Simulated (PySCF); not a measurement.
**Run report: Sn, atomic calculation**

System: Sn, configuration 1s2 2s2 2p6 3s2 3p6 3d10 4s2 4p6 4d10 5s2 5p1 6s1, multiplicity 3.
Method: unrestricted PBE, aug-cc-pVTZ-PP plus 1 even-tempered diffuse shell per l with ECP28, scalar-relativistic core potential (PySCF).

The input:
```python
from pyscf import gto, scf, dft, mp, cc
import basis_set_exchange as bse
txt = bse.get_basis("aug-cc-pVTZ-PP", elements=["Sn"], fmt="nwchem", header=False, augment_diffuse=1)
cut = txt.index("\nECP")
mol = gto.M(atom="Sn 0 0 0", charge=0, spin=2, symmetry="D2h",
            basis=gto.basis.parse(txt[:cut]),
            ecp={"Sn": gto.basis.parse_ecp(txt[cut:])})
mf = dft.UKS(mol, xc="PBE")
mf.irrep_nelec = {'Ag': (5, 4), 'B1g': (1, 1), 'B2g': (1, 1), 'B3g': (1, 1), 'B1u': (1, 1), 'B2u': (2, 1), 'B3u': (1, 1)}
mf.kernel()
```

The script is an equivalent of what the driver set up; the driver started from orbitals of its own, so the log can be shorter than this script's would be, and it computed the properties (radii, ⟨L²⟩, response) afterwards. It held the occupations shell by shell, which the script's counts by irreducible representation don't always enforce.

Hardware: 1 CPU thread, shared host.

The run was one of a batch that the task file lists, launched with:
```bash
OMP_NUM_THREADS=1 python <driver script> TASK.json OUT
```

Log (extracts):
```
damping factor = 0
level_shift factor = 0
DIIS = <class 'pyscf.scf.diis.CDIIS'>
diis_start_cycle = 1
diis_space = 10
diis_damp = 0
SCF conv_tol = 1e-09
SCF conv_tol_grad = None
number electrons alpha = 12  beta = 10
XC functionals = PBE
    J. P. Perdew, K. Burke, and M. Ernzerhof.,  Phys. Rev. Lett. 77, 3865 (1996)
    J. P. Perdew, K. Burke, and M. Ernzerhof.,  Phys. Rev. Lett. 78, 1396 (1997)
    J. P. Perdew, K. Burke, and M. Ernzerhof.,  Phys. Rev. Lett. 77, 3865 (1996)
    J. P. Perdew, K. Burke, and M. Ernzerhof.,  Phys. Rev. Lett. 78, 1396 (1997)
cycle= 1 E= -214.098143102051  delta_E= -0.00889  |g|= 0.0478  |ddm|= 1.14
cycle= 2 E= -214.098501537343  delta_E= -0.000358  |g|= 0.0358  |ddm|= 0.249
cycle= 3 E= -214.098883706594  delta_E= -0.000382  |g|= 0.00209  |ddm|= 0.0935
cycle= 4 E= -214.098896981682  delta_E= -1.33e-05  |g|= 0.000528  |ddm|= 0.0764
cycle= 5 E= -214.098900641992  delta_E= -3.66e-06  |g|= 7.76e-05  |ddm|= 0.0461
cycle= 6 E= -214.098900724809  delta_E= -8.28e-08  |g|= 5.86e-06  |ddm|= 0.00539
cycle= 7 E= -214.098900725028  delta_E= -2.19e-10  |g|= 7.96e-07  |ddm|= 0.000422
converged SCF energy = -214.098900725028  <S^2> = 2.0016312  2S+1 = 3.0010872
```

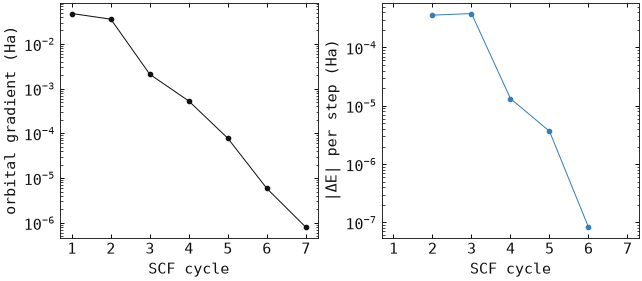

Figure 1. Convergence: orbital gradient and change of the energy from step to step (the smallest changes aren't drawn) against the SCF cycle. The residual falls at every step. It goes from 0.048 to 8.0×10⁻⁷ in 7 steps.

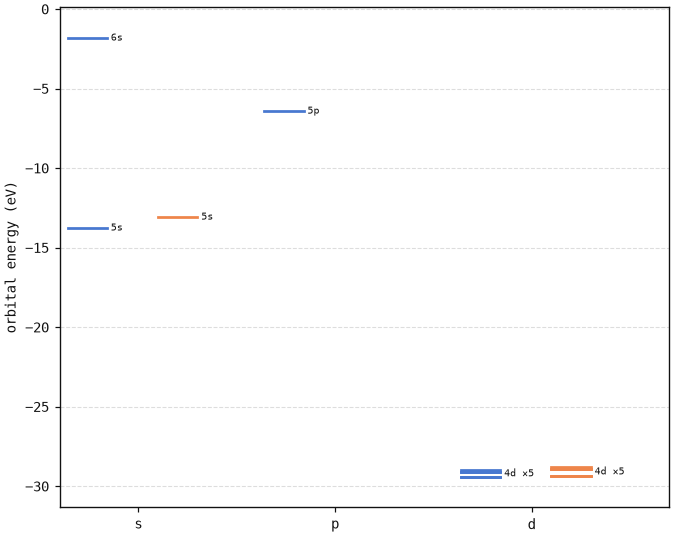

Figure 2. Orbital energies of the mean field, from the top down to −29.4 eV, by angular momentum, α spin at the left of each column and β at the right; ×n counts the orbitals under one label. Empty levels that the record names by l alone aren't drawn. The highest filled orbital is 6s α at −1.82 eV, the lowest empty one p α at −6.22 eV.

Summary:

```tsv
quantity	value
outcome	converged
total energy (valence electrons, under a core potential)	−214.098901 hartree
⟨S²⟩	2.002
⟨L²⟩	2.11
SCF iterations	7
CPU time	1.1 s (integrals apart)
```

Notes:

The driver held the occupations shell by shell, and empty p levels lie below the filled 6s. This is not the ground configuration of the species.
